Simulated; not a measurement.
**Geometry relaxation of CaGe2Au2 (part 1 of 2)**

System: CaGe2Au2 (5 atoms in the cell).
Method: DFT PBEsol, scalar-relativistic, plane waves, PAW, no spin polarisation.

Figures and captions count atoms from 1; the log counts them from 0 in places.

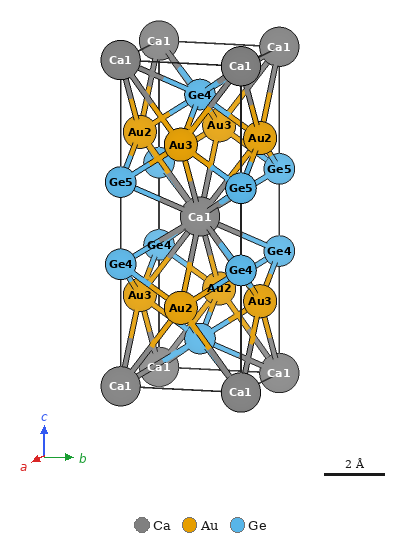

Figure 1. The starting structure (ball-and-stick view of the cell 2 times as large as that of the calculation, set on its symmetry axes, seen slightly off an axis; atoms are numbered from 1 in the order of the input).

**Input file**
```yaml
crystal:
  lattice:
    - [-2.1240421417, 2.1240421417, 5.562466797]
    - [2.1240421417, -2.1240421417, 5.562466797]
    - [2.1240421417, 2.1240421417, -5.562466797]
  atoms:
    - { symbol: Ca, position: [0.0, 0.0, 0.0] }
    - { symbol: Au, position: [0.75, 0.25, 0.5] }
    - { symbol: Au, position: [0.25, 0.75, 0.5] }
    - { symbol: Ge, position: [0.374, 0.374, 0.0] }
    - { symbol: Ge, position: [0.626, 0.626, 0.0] }
basis:
  ecutwfc: 420
  ecutrho_ratio: 4
kpoints:
  mp_grid: { grid: [10, 10, 10] }
hamiltonian:
  xc: pbesol
scf:
  occupations: { method: gaussian, width: 0.05 }
output:
  forces: true
  stress: true
  eigenvalues: true
relax:
  f_tol: 0.02
  max_steps: 40
  cell: { stress_tol: 0.2, fix: [volume] }
```

Machine: 8 threads of Arm Neoverse N1, 60 GiB of memory available, shared host.

Launched with:
```bash
dft run input.yaml --threads 8 --pin off --max-ram 15360MiB --backend cpu --events-out ev --progress --plain --runs-dir out
```

**What the program printed**
```
basis.fft_grid_basis auto: the FFT boxes are laid along the combinations [[1, 0, 1], [0, 1, 1], [0, 0, 1]] of the cell's own vectors, 4.248, 4.248 and 6.322 Å long. The dense box has 30×30×45 points. Along the cell's own vectors, as sized, it would have 45×45×45, 2.25 times as many. Of the 16 symmetry operations that the crystal satisfies within crystal.symmetry.tolerance (time reversal apart; of a slab, those that keep its plane) the dense box along the cell's own vectors carries 16, and the one as laid loses 12 of those. basis.fft_grid_basis: typed keeps the cell's own vectors: state it where this run's energies or levels are differenced outside the engine with another run's, or held beside a run that keeps those vectors.
Engine: dft, aarch64-unknown-linux-gnu
Pseudopotentials: kind: paw
Pseudopotential: Ca, paw, valence charge 10, recommended cutoff 420 eV (normal), Ca.paw
Pseudopotential: Au, paw, valence charge 19, recommended cutoff 420 eV (normal), Au.paw
Pseudopotential: Ge, paw, valence charge 14, recommended cutoff 420 eV (normal), Ge.paw
Functional definition: PBEsol
  exchange = pbesol_x
  correlation = pbesol_c
Crystal: 5 atoms, lattice volume = 100.382 Å³
Basis set: ecut = 420 eV, 1971 PW (Γ), FFT grids on a1+a3, a2+a3, a3, exchange–correlation on 60×60×90 points (8 copies of the dense FFT grid, shifted against one another)
Bands: 46, of which v1, the nominal top of the filled ones, is band 38 counted from 1 (37 counted from 0)
Symmetry: 16 space group operations
Space group: I4/mmm (ITA 139), of the structure as read, at distance tolerance 4.6e-5 Å
k-points: 102 of 1000
Non-local potential: Ca, projectors of the file, l = 0: 3, l = 1: 2, l = 2: 2
Non-local potential: Au, projectors of the file, l = 0: 3, l = 1: 2, l = 2: 2, l = 3: 1
Non-local potential: Ge, projectors of the file, l = 0: 2, l = 1: 2, l = 2: 3, l = 3: 1
PAW form: soft (Blöchl's): semilocal exchange-correlation on the pseudo side does not see the compensation charge
PAW frozen core: Ca, regenerated for the run's functional, and the local potential with it (the file was generated under x = pbe(κ = 0.804, μ = 0.2195149727645171), c = pbe(β = 0.06672455060314922))
PAW frozen core: Au, regenerated for the run's functional, and the local potential with it (the file was generated under x = pbe(κ = 0.804, μ = 0.2195149727645171), c = pbe(β = 0.06672455060314922))
PAW frozen core: Ge, regenerated for the run's functional, and the local potential with it (the file was generated under x = pbe(κ = 0.804, μ = 0.2195149727645171), c = pbe(β = 0.06672455060314922))
PAW one-centre angular grid: Ca, 110 points (default); XC on 64 Gauss nodes
PAW one-centre angular grid: Au, 590 points (default); XC on 64 Gauss nodes
PAW one-centre angular grid: Ge, 590 points (default); XC on 64 Gauss nodes
Initial density: superposition of atomic densities (neutral atoms: chi_scale 0, normalization atom), corrected by the library's trained network
Initial wavefunctions: pseudopotential atomic-orbital guess
Functional: x = pbesol(κ = 0.804, μ = 0.12345679012345678), c = pbesol(β = 0.046)
SCF iter   1: F=—  HF=-36316.887224 eV  |F-HF|=—  |Δ(HF+E_count)|=         —  Δρ=3.61e-3  dr2=2.07e-2  ethr=1.77e-3  ⟨swp⟩=7.0  Hψ=18737  notcnv=0  defer=20
preconditioner: auto → Kerker (q_TF=auto, 2.605 Å⁻¹)  [metal: Δε(μ)=0.019 eV  Ē_g=16.770 eV  σ=0.050 eV  W_gap=0.21  n_scr=32 (ndim 8)  ℏωp=28.2 eV  f_vac=0.000  D(μ)=2.12/eV (n_scr^D=10)]
SCF iter   2: F=—  HF=-36316.884344 eV  |F-HF|=—  |Δ(HF+E_count)|=   2.88e-3  Δρ=1.81e-3  dr2=6.36e-3  ethr=2.73e-5  ⟨swp⟩=2.4  Hψ=8169  notcnv=0  defer=236
SCF iter   3: F=—  HF=-36316.882912 eV  |F-HF|=—  |Δ(HF+E_count)|=   1.43e-3  Δρ=6.37e-4  dr2=1.55e-3  ethr=8.36e-6  ⟨swp⟩=2.2  Hψ=6297  notcnv=0  defer=236
SCF iter   4: F=—  HF=-36316.882570 eV  |F-HF|=—  |Δ(HF+E_count)|=   3.42e-4  Δρ=2.69e-4  dr2=2.55e-4  ethr=2.04e-6  ⟨swp⟩=2.9  Hψ=7174  notcnv=0  defer=236
SCF iter   5: F=—  HF=-36316.882508 eV  |F-HF|=—  |Δ(HF+E_count)|=   6.14e-5  Δρ=1.20e-4  dr2=1.38e-5  ethr=3.36e-7  ⟨swp⟩=2.3  Hψ=6217  notcnv=0  defer=236
SCF iter   6: F=—  HF=-36316.882515 eV  |F-HF|=—  |Δ(HF+E_count)|=   6.81e-6  Δρ=4.77e-5  dr2=6.06e-6  ethr=1.82e-8  ⟨swp⟩=2.0  Hψ=8323  notcnv=0  defer=238
SCF iter   7: F=—  HF=-36316.882514 eV  |F-HF|=—  |Δ(HF+E_count)|=   1.34e-6  Δρ=1.81e-5  dr2=6.54e-7  ethr=7.98e-9  ⟨swp⟩=2.0  Hψ=7407  notcnv=0  defer=238
SCF iter   8: F=-36316.882514 eV  HF=-36316.882514 eV  |F-HF|=7.67e-9  |Δ(HF+E_count)|=   4.88e-8  Δρ=5.15e-6  dr2=3.81e-8  ethr=1.32e-10  ⟨swp⟩=7.6  Hψ=19278  notcnv=0
SCF 1 converged in 8 iterations: F = -36316.882514 eV  dr2 = 3.81e-8
  greatest PAW one-centre occupation: 1.001 electrons in one spin orbital (limit 2), on the Au atom at site 2 (counted from 0), in its partial waves of l = 0
relax step   1: F+E_penalty+E_count = -36316.88251389 eV  Δ(F+E_penalty+E_count) = +0.000e0 eV  max|allowed force component| = 1.616e0 eV/Å  Δτ_max = 0.0000 Å  P = +3.482 GPa  Ω = 100.382 Å³  fix = [volume]  reactions: volume +3.482 GPa  (8 SCF iters, dr2 threshold 1.00e-7 eV, accepted)
Basis set: ecut = 420 eV, 1953 PW (Γ), FFT grids on a1+a3, a2+a3, a3, exchange–correlation on 60×60×90 points (8 copies of the dense FFT grid, shifted against one another)
Initial density: handed on by an earlier stage of this run
Initial wavefunctions: those handed on with the density
iter 1 solved again at ethr=1.08e-4 eV; its pass at ethr=3.10e-3 eV (dr2=8.22e-2 eV) is discarded
SCF iter   1: F=—  HF=-36317.309506 eV  |F-HF|=—  |Δ(HF+E_count)|=         —  Δρ=1.31e-2  dr2=8.34e-2  ethr=1.08e-4  ⟨swp⟩=1.8  Hψ=22376  notcnv=0
preconditioner: auto → Kerker (q_TF=auto, 2.605 Å⁻¹)  [metal: Δε(μ)=0.001 eV  Ē_g=16.704 eV  σ=0.050 eV  W_gap=0.01  n_scr=32 (ndim 8)  ℏωp=28.2 eV  f_vac=0.000  D(μ)=1.76/eV (n_scr^D=10)]
SCF iter   2: F=—  HF=-36317.291883 eV  |F-HF|=—  |Δ(HF+E_count)|=   1.76e-2  Δρ=6.94e-3  dr2=2.90e-2  ethr=1.08e-4  ⟨swp⟩=2.0  Hψ=5480  notcnv=0
SCF iter   3: F=—  HF=-36317.284680 eV  |F-HF|=—  |Δ(HF+E_count)|=   7.20e-3  Δρ=7.76e-4  dr2=7.62e-4  ethr=3.82e-5  ⟨swp⟩=2.0  Hψ=8465  notcnv=0
SCF iter   4: F=—  HF=-36317.284585 eV  |F-HF|=—  |Δ(HF+E_count)|=   9.59e-5  Δρ=2.32e-4  dr2=8.86e-5  ethr=1.00e-6  ⟨swp⟩=2.0  Hψ=7647  notcnv=0
SCF iter   5: F=—  HF=-36317.284566 eV  |F-HF|=—  |Δ(HF+E_count)|=   1.83e-5  Δρ=9.06e-5  dr2=2.02e-5  ethr=1.17e-7  ⟨swp⟩=2.0  Hψ=7638  notcnv=0
SCF iter   6: F=—  HF=-36317.284561 eV  |F-HF|=—  |Δ(HF+E_count)|=   4.73e-6  Δρ=4.03e-5  dr2=3.20e-6  ethr=2.66e-8  ⟨swp⟩=2.0  Hψ=7647  notcnv=0
SCF iter   7: F=-36317.284561 eV  HF=-36317.284561 eV  |F-HF|=2.39e-7  |Δ(HF+E_count)|=   4.97e-7  Δρ=1.32e-5  dr2=3.65e-7  ethr=6.58e-10  ⟨swp⟩=3.7  Hψ=17627  notcnv=0
SCF 2 converged in 7 iterations: F = -36317.284561 eV  dr2 = 3.65e-7
relax step   2: F+E_penalty+E_count = -36317.28456073 eV  Δ(F+E_penalty+E_count) = -4.020e-1 eV  max|allowed force component| = 2.935e-1 eV/Å  Δτ_max = 0.1302 Å  P = -0.511 GPa  Ω = 100.382 Å³  energy of the carried Pulay correction = +1.072e-15 eV  fix = [volume]  reactions: volume -0.511 GPa  (7 SCF iters, dr2 threshold 5.00e-7 eV, accepted)
Basis set: ecut = 420 eV, 1985 PW (Γ), FFT grids on a1+a3, a2+a3, a3, exchange–correlation on 60×60×90 points (8 copies of the dense FFT grid, shifted against one another)
iter 1 solved again at ethr=1.30e-5 eV; its pass at ethr=3.10e-3 eV (dr2=9.89e-3 eV) is discarded
SCF iter   1: F=—  HF=-36317.315905 eV  |F-HF|=—  |Δ(HF+E_count)|=         —  Δρ=3.54e-3  dr2=9.57e-3  ethr=1.30e-5  ⟨swp⟩=2.0  Hψ=22940  notcnv=0
preconditioner: auto → Kerker (q_TF=auto, 2.605 Å⁻¹)  [metal: Δε(μ)=0.029 eV  Ē_g=16.742 eV  σ=0.050 eV  W_gap=0.31  n_scr=32 (ndim 8)  ℏωp=28.2 eV  f_vac=0.000  D(μ)=0.96/eV (n_scr^D=2)]
SCF iter   2: F=—  HF=-36317.314266 eV  |F-HF|=—  |Δ(HF+E_count)|=   1.64e-3  Δρ=1.91e-3  dr2=4.13e-3  ethr=1.26e-5  ⟨swp⟩=1.0  Hψ=4695  notcnv=0
SCF iter   3: F=—  HF=-36317.313268 eV  |F-HF|=—  |Δ(HF+E_count)|=   9.98e-4  Δρ=3.46e-4  dr2=2.95e-4  ethr=5.43e-6  ⟨swp⟩=2.0  Hψ=7643  notcnv=0
SCF iter   4: F=—  HF=-36317.313219 eV  |F-HF|=—  |Δ(HF+E_count)|=   4.88e-5  Δρ=1.85e-4  dr2=6.06e-5  ethr=3.88e-7  ⟨swp⟩=2.0  Hψ=7643  notcnv=0
SCF iter   5: F=—  HF=-36317.313189 eV  |F-HF|=—  |Δ(HF+E_count)|=   3.03e-5  Δρ=6.82e-5  dr2=7.71e-6  ethr=7.97e-8  ⟨swp⟩=2.0  Hψ=7644  notcnv=0
SCF iter   6: F=—  HF=-36317.313189 eV  |F-HF|=—  |Δ(HF+E_count)|=   2.13e-7  Δρ=3.00e-5  dr2=1.05e-6  ethr=1.02e-8  ⟨swp⟩=2.0  Hψ=7643  notcnv=0
SCF iter   7: F=-36317.313189 eV  HF=-36317.313189 eV  |F-HF|=4.33e-9  |Δ(HF+E_count)|=   4.87e-8  Δρ=8.62e-6  dr2=9.20e-8  ethr=6.58e-10  ⟨swp⟩=5.1  Hψ=17156  notcnv=0
SCF 3 converged in 7 iterations: F = -36317.313189 eV  dr2 = 9.20e-8
relax step   3: F+E_penalty+E_count = -36317.31318880 eV  Δ(F+E_penalty+E_count) = -2.863e-2 eV  max|allowed force component| = 1.150e-1 eV/Å  Δτ_max = 0.0318 Å  P = -0.103 GPa  Ω = 100.382 Å³  energy of the carried Pulay correction = +6.964e-18 eV  fix = [volume]  reactions: volume -0.103 GPa  (7 SCF iters, dr2 threshold 5.00e-7 eV, accepted)
Basis set: ecut = 420 eV, 1977 PW (Γ), FFT grids on a1+a3, a2+a3, a3, exchange–correlation on 60×60×90 points (8 copies of the dense FFT grid, shifted against one another)
iter 1 solved again at ethr=3.27e-6 eV; its pass at ethr=3.10e-3 eV (dr2=2.49e-3 eV) is discarded
SCF iter   1: F=—  HF=-36317.317700 eV  |F-HF|=—  |Δ(HF+E_count)|=         —  Δρ=1.93e-3  dr2=2.60e-3  ethr=3.27e-6  ⟨swp⟩=2.0  Hψ=22813  notcnv=0
preconditioner: auto → Kerker (q_TF=auto, 2.605 Å⁻¹)  [metal: Δε(μ)=0.066 eV  Ē_g=16.744 eV  σ=0.050 eV  W_gap=0.50  n_scr=32 (ndim 8)  ℏωp=28.2 eV  f_vac=0.000  D(μ)=1.27/eV (n_scr^D=2)]
SCF iter   2: F=—  HF=-36317.317233 eV  |F-HF|=—  |Δ(HF+E_count)|=   4.67e-4  Δρ=1.03e-3  dr2=1.09e-3  ethr=3.27e-6  ⟨swp⟩=1.0  Hψ=4694  notcnv=0
SCF iter   3: F=—  HF=-36317.316972 eV  |F-HF|=—  |Δ(HF+E_count)|=   2.60e-4  Δρ=1.74e-4  dr2=6.79e-5  ethr=1.43e-6  ⟨swp⟩=2.0  Hψ=7643  notcnv=0
SCF iter   4: F=—  HF=-36317.316974 eV  |F-HF|=—  |Δ(HF+E_count)|=   2.03e-6  Δρ=8.12e-5  dr2=1.24e-5  ethr=8.94e-8  ⟨swp⟩=2.0  Hψ=7644  notcnv=0
SCF iter   5: F=—  HF=-36317.316969 eV  |F-HF|=—  |Δ(HF+E_count)|=   5.89e-6  Δρ=3.11e-5  dr2=1.72e-6  ethr=1.64e-8  ⟨swp⟩=2.0  Hψ=7644  notcnv=0
SCF iter   6: F=-36317.316968 eV  HF=-36317.316968 eV  |F-HF|=3.34e-8  |Δ(HF+E_count)|=   1.80e-7  Δρ=1.40e-5  dr2=2.37e-7  ethr=6.58e-10  ⟨swp⟩=5.5  Hψ=18615  notcnv=0
SCF 4 converged in 6 iterations: F = -36317.316968 eV  dr2 = 2.37e-7
relax step   4: F+E_penalty+E_count = -36317.31696838 eV  Δ(F+E_penalty+E_count) = -3.780e-3 eV  max|allowed force component| = 1.220e-2 eV/Å  Δτ_max = 0.0184 Å  P = +0.147 GPa  Ω = 100.382 Å³  energy of the carried Pulay correction = +6.964e-18 eV  fix = [volume]  reactions: volume +0.147 GPa  (6 SCF iters, dr2 threshold 5.00e-7 eV, accepted)
Initial wavefunctions: pseudopotential atomic-orbital guess (no wavefunctions were taken with the density)
iter 1 solved again at ethr=7.42e-7 eV; its pass at ethr=3.10e-3 eV (dr2=5.64e-4 eV) is discarded
SCF iter   1: F=—  HF=-36317.315091 eV  |F-HF|=—  |Δ(HF+E_count)|=         —  Δρ=1.17e-3  dr2=3.19e-5  ethr=7.42e-7  ⟨swp⟩=3.0  Hψ=29385  notcnv=0
preconditioner: auto → Kerker (q_TF=auto, 2.605 Å⁻¹)  [metal: Δε(μ)=0.066 eV  Ē_g=16.739 eV  σ=0.050 eV  W_gap=0.48  n_scr=32 (ndim 8)  ℏωp=28.2 eV  f_vac=0.000  D(μ)=1.26/eV (n_scr^D=2)]
SCF iter   2: F=—  HF=-36317.316630 eV  |F-HF|=—  |Δ(HF+E_count)|=   1.54e-3  Δρ=5.92e-4  dr2=8.11e-6  ethr=4.20e-8  ⟨swp⟩=2.0  Hψ=5596  notcnv=0
SCF iter   3: F=—  HF=-36317.317118 eV  |F-HF|=—  |Δ(HF+E_count)|=   4.88e-4  Δρ=1.92e-5  dr2=7.88e-8  ethr=1.07e-8  ⟨swp⟩=2.5  Hψ=6572  notcnv=0
SCF iter   4: F=—  HF=-36317.317112 eV  |F-HF|=—  |Δ(HF+E_count)|=   5.54e-6  Δρ=4.17e-6  dr2=2.90e-8  ethr=1.04e-10  ⟨swp⟩=2.0  Hψ=7643  notcnv=0
SCF iter   5: F=—  HF=-36317.317112 eV  |F-HF|=—  |Δ(HF+E_count)|=   2.27e-9  Δρ=2.13e-6  dr2=9.76e-9  ethr=3.81e-11  ⟨swp⟩=2.2  Hψ=7658  notcnv=0
SCF iter   6: F=—  HF=-36317.317112 eV  |F-HF|=—  |Δ(HF+E_count)|=  8.51e-10  Δρ=8.11e-7  dr2=1.67e-9  ethr=1.28e-11  ⟨swp⟩=2.6  Hψ=6794  notcnv=0
SCF iter   7: F=-36317.317112 eV  HF=-36317.317112 eV  |F-HF|=4.37e-11  |Δ(HF+E_count)|=  2.84e-10  Δρ=2.00e-7  dr2=5.75e-11  ethr=1.05e-12  ⟨swp⟩=4.0  Hψ=14727  notcnv=0
SCF 5 converged in 7 iterations: F = -36317.317112 eV  dr2 = 5.75e-11
relax step   5: F+E_penalty+E_count = -36317.31711210 eV  Δ(F+E_penalty+E_count) = -1.437e-4 eV  max|allowed force component| = 1.220e-2 eV/Å  Δτ_max = 0.0000 Å  P = +0.151 GPa  Ω = 100.382 Å³  fix = [volume]  reactions: volume +0.151 GPa  stress off target by 3.45e-2 GPa on what of the cell is left free  SCF on the basis re-selected at this cell (its energy is not comparable with the rows above)  (7 SCF iters)
```

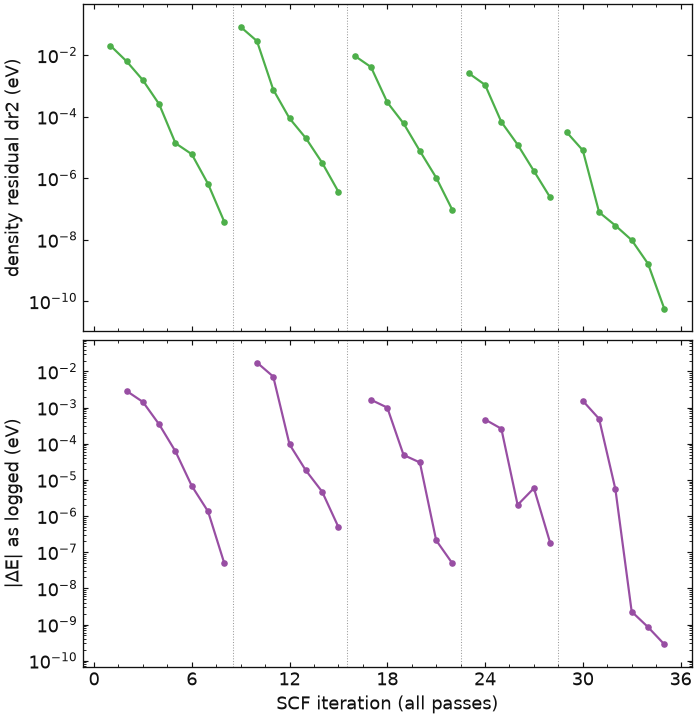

Figure 2. Convergence of the self-consistent field: density residual dr2 and size of the energy change against the SCF iteration. The dotted lines part the SCF passes of the relaxation: geometry steps, rejected trials and re-solves on a re-selected basis. The 5 passes take 6 to 8 iterations each, 35 in all.

Cost: the PBEsol fixed-volume relaxation behind this (5 atoms in its input) took 37 s of wall time on 8 threads of Arm Neoverse N1. The machine was shared with other jobs. The program was a development build.
